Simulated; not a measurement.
**Single-point calculation, with input and output: Tl**

Tl (P6₃/mmc, 2 atoms in the cell), computed with DFT, PBE, plane waves, PAW, no spin polarisation.

Figures and captions count atoms from 1; the log counts them from 0 in places.

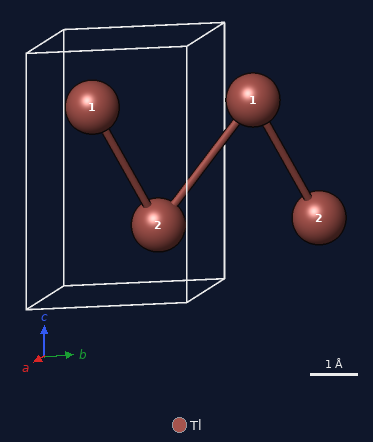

*The input geometry (ball-and-stick view of the cell of the calculation, set on other vectors, repeated 1 × 2 × 1, seen slightly off an axis; atoms are numbered from 1 in the order of the input).*

### Input
```yaml
crystal:
  lattice:
    - [3.612429659, 0.0, 0.0]
    - [-1.8062148295, 6.3843122089, 0.0]
    - [1.8062148295, 1.5330133788, 2.7271057939]
  atoms:
    - { symbol: Tl, position: [0.5833333333, 0.25, 0.0833333333] }
    - { symbol: Tl, position: [0.4166666667, 0.75, 0.9166666667] }
basis:
  ecutwfc: 420
kpoints:
  mp_grid: { grid: [10, 6, 13] }
hamiltonian:
  xc: pbe
scf:
  occupations: { method: gaussian, width: 0.1 }
  eigensolver: { kind: davidson }
  initial_density: { chi_scale: 0.0 }
output:
  forces: true
  eigenvalues: true
  stress: true
```

Launch command:
```bash
dft run input.yaml --threads 2 --pin off --max-ram 5632MiB --backend cpu --events-out ev --progress --plain --runs-dir out
```

### What the program printed
```
Warning: crystal.symmetry: narrowed to the stabiliser of the k-point mesh — unitary ops 24 → 2; excluded 22 operations that carry a point of the 10×6×13 mesh (shift [0, 0, 0]) off the mesh (the run samples exactly the mesh kpoints.mp_grid names, as under crystal.symmetry.detect: false, and its converged state has the mesh's symmetry, not the crystal's; ε∞, the Born charges and the force constants of a linear response (`dielectric:` by the response, `phonons.method: dfpt`) are averaged over those of the crystal's operations that the state keeps within a tolerance, where `mesh_tensors`, `unaveraged_element` or `gamma_mean_max_change_ev_ang2` stands beside them; a row that `dielectric.field_direction` solves alone is averaged likewise, with nothing beside; a Γ-centred mesh of equal divisions is mapped onto itself by every operation and keeps the whole group, as does a half-shifted one under kpoints.further_shifts: images)
Engine: dft, aarch64-unknown-linux-gnu
Pseudopotentials: kind: paw
Pseudopotential: Tl, paw, valence charge 13, recommended cutoff 420 eV (normal), Tl.paw
Functional definition: PBE
  parameter kappa = 0.804
  parameter beta = 0.06672455060314922
  exchange = pbe_x(kappa = kappa, mu = beta*pi^2/3)
  correlation = pbe_c(beta = beta)
Crystal: 2 atoms, lattice volume = 62.895 Å³
Basis set: ecut = 420 eV, 1219 PW (Γ), exchange–correlation on 50×90×50 points (8 copies of the dense FFT grid, shifted against one another)
Bands: 17, of which v1, the nominal top of the filled ones, is band 13 counted from 1 (12 counted from 0)
Symmetry: 2 space group operations
k-points: 392 of 780
Non-local potential: Tl, projectors of the file, l = 0: 2, l = 1: 2, l = 2: 2, l = 3: 1
PAW form: soft (Blöchl's): semilocal exchange-correlation on the pseudo side does not see the compensation charge
PAW one-centre angular grid: Tl, 590 points (default); XC on 64 Gauss nodes
Initial density: superposition of atomic densities (chi_scale 0, normalization cell)
Initial wavefunctions: pseudopotential atomic-orbital guess
Functional: x = pbe(κ = 0.804, μ = 0.2195149727645171), c = pbe(β = 0.06672455060314922)
iter 1 solved again at ethr=4.16e-4 eV; its pass at ethr=1.00e-1 eV (dr2=1.08e-1 eV) is discarded
SCF iter   1: F=—  HF=-22888.349299 eV  |F-HF|=—  |Δ(HF+E_count)|=         —  Δρ=1.08e-2  dr2=1.14e-1  ethr=4.16e-4  ⟨swp⟩=5.9  Hψ=40025  notcnv=0
preconditioner: auto → Kerker (q_TF=auto, 2.355 Å⁻¹)  [metal: Δε(μ)=0.009 eV  Ē_g=13.123 eV  σ=0.100 eV  W_gap=0.05  n_scr=22 (ndim 8)  ℏωp=23.9 eV  f_vac=0.000  D(μ)=0.84/eV (n_scr^D=2)]
SCF iter   2: F=—  HF=-22888.314596 eV  |F-HF|=—  |Δ(HF+E_count)|=   3.47e-2  Δρ=6.14e-3  dr2=3.57e-2  ethr=4.16e-4  ⟨swp⟩=2.0  Hψ=12139  notcnv=0
iter 3 solved again at ethr=7.29e-6 eV; its pass at ethr=1.37e-4 eV (dr2=1.89e-3 eV) is discarded
SCF iter   3: F=—  HF=-22888.307021 eV  |F-HF|=—  |Δ(HF+E_count)|=   7.58e-3  Δρ=1.93e-3  dr2=1.74e-3  ethr=7.29e-6  ⟨swp⟩=3.9  Hψ=31373  notcnv=0  defer=4
SCF iter   4: F=—  HF=-22888.307123 eV  |F-HF|=—  |Δ(HF+E_count)|=   1.03e-4  Δρ=5.20e-4  dr2=1.93e-4  ethr=6.68e-6  ⟨swp⟩=2.0  Hψ=11821  notcnv=0  defer=2
SCF iter   5: F=—  HF=-22888.307057 eV  |F-HF|=—  |Δ(HF+E_count)|=   6.68e-5  Δρ=1.18e-4  dr2=6.59e-6  ethr=7.42e-7  ⟨swp⟩=3.0  Hψ=16954  notcnv=0  defer=2
SCF iter   6: F=—  HF=-22888.307064 eV  |F-HF|=—  |Δ(HF+E_count)|=   7.50e-6  Δρ=2.17e-5  dr2=2.48e-7  ethr=2.54e-8  ⟨swp⟩=3.1  Hψ=14110  notcnv=0  defer=2
SCF iter   7: F=-22888.307064 eV  HF=-22888.307064 eV  |F-HF|=3.03e-9  |Δ(HF+E_count)|=   2.39e-7  Δρ=5.43e-6  dr2=1.32e-8  ethr=9.55e-10  ⟨swp⟩=4.1  Hψ=17634  notcnv=0  defer=2
the search or the solves at the SCF's close seem to have found levels that the self-consistency loop had missed (the run counts 2). By its estimate they hold under 1e-12 electrons; where the run keeps them, the occupations were computed again with them
SCF 1 converged in 7 iterations: F = -22888.307064 eV  dr2 = 1.32e-8
  Residual-converged pass: ⟨swp⟩=3.1  Hψ=15120  notcnv=0  max |occ|·‖R‖ = 6.6e-6 eV (tolerance 6.7e-6 eV)  dr2=1.34e-8  dr2_onsite=2.98e-9  max |Δocc| = 3.9e-8
  greatest PAW one-centre occupation: 0.963 electrons in one spin orbital (limit 2), on the Tl atom at site 1 (counted from 0), in its partial waves of l = 2
```

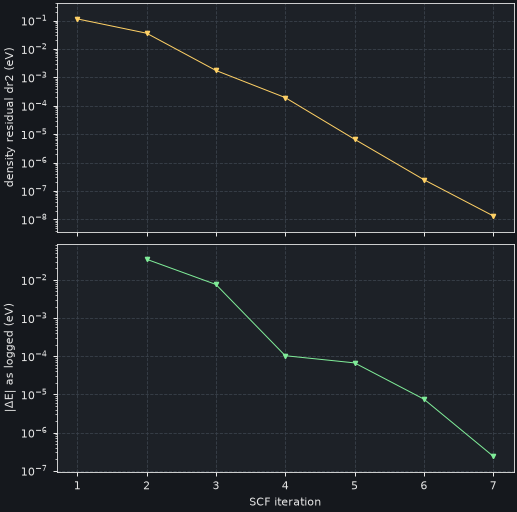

*Convergence of the self-consistent field: density residual dr2 and size of the energy change against the SCF iteration.*

The residual falls at every step.

```
SCF converged after 7 iterations
Free energy (F): -22888.307064 eV
Harris-Foulkes:  -22888.307064 eV  (|F-HF|=3.03e-9)
Internal energy: -22888.302858 eV  (E = F + TS)
E sigma→0 (E₀):  -22888.304961 eV
Entropy (-TS):   -0.004207 eV (-2.103 meV/atom)
Fermi energy:    9.135387 eV
--- Per-component energies (eV) ---
  E_band       = -15.260496
  E_kinetic    = 666.049000
  E_local      = -1860.921885  (includes V_loc(G=0)·N_el)
  E_nonlocal   = 634.254193
  E_hartree    = 686.922680
  E_xc         = -461.043141
  E_vxc        = -283.648066  (∫ρ·V_xc dr)
  E_paw        = -20327.889563  (= ΣΔE_a)
  E_vpaw       = -544.842987  (= ΣTr[D̂ρ^β])
  E_aug_tail   = 0.000067  (compensation charges beyond the density's cutoff)
  E_ewald      = -2225.674208
  E_smearing   = -0.004207  (= −TS)
  E_closure    = 0.000000  (closes the sum)
  Σ components = -22888.307064   (vs F -22888.307064, Δ=0.00e0)
--- Forces (eV/Å), atoms counted from 1 ---
  atom   1  Tl    -0.00742475    -0.00300100    -0.00156747
  atom   2  Tl     0.00742475     0.00300100     0.00156747
  max |Σ_I F_I| component: 0.00e0 eV/Å
--- Stress (GPa, compression-positive) ---
       -0.269036       0.036922      -0.160596
        0.036922       0.289958      -0.199491
       -0.160596      -0.199491       0.054443
  P = ⅓ Tr σ = 0.0251 GPa (0.251 kbar)
--- Band table (eV; the first three rows and the last of 392) ---
  k-point 0: bands = ["-2.5154", "-2.3432", "-2.3428", "-2.3294", "-2.2977", "-2.2974", "-2.2934", "-2.2906", "-1.9856", "-1.9827", "-0.3102", "4.3033", "6.7690", "16.0675", "16.0707", "18.0504", "18.0526"]
  k-point 1: bands = ["-2.5002", "-2.3739", "-2.3426", "-2.3219", "-2.3006", "-2.2840", "-2.2785", "-2.2690", "-2.0021", "-1.9818", "-0.1793", "4.1215", "7.2008", "14.9486", "15.6494", "17.1754", "18.2636"]
  k-point 2: bands = ["-2.4847", "-2.3831", "-2.3554", "-2.3441", "-2.3092", "-2.2463", "-2.2329", "-2.2106", "-2.0487", "-1.9784", "0.2181", "3.8324", "8.2096", "13.1189", "14.9245", "15.5864", "17.7005"]
  k-point 391: bands = ["-2.5372", "-2.5058", "-2.4826", "-2.4551", "-2.2287", "-2.1727", "-2.0013", "-1.9926", "-1.9841", "-1.9639", "4.1281", "4.3659", "7.0862", "7.3731", "13.5494", "14.0017", "14.9281"]
```

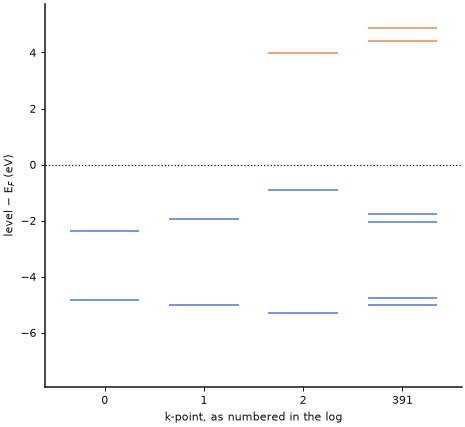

*Kohn–Sham levels near the Fermi level (dotted) at the few k-points that the log prints; levels within 0.02 eV of each other stand side by side.*

The system is metallic on the full mesh.

### Summary

- outcome: converged
- space group (tolerance 0.01 Å): P6₃/mmc (194)
- electrons treated: 26
- free energy: −22888.3071 eV
- Fermi energy: 9.135 eV
- gap on the k-point mesh: none (metallic)
- pressure: 0.03 GPa
- largest force (length of the vector): 0.008 eV/Å
- hardware: 2 threads of Arm Neoverse V1, 24 GiB of memory available, shared host
- wall time: 15 s (CPU time 30 s)
- peak memory: 0.47 GiB

Settings chosen away from the usual ones: scf.eigensolver.kind set to davidson; scf.initial_density.chi_scale set to 0.0. Warnings of the run: the k-point mesh lowers the symmetry that the run can use. Spin–orbit coupling is left out, which matters for Tl.
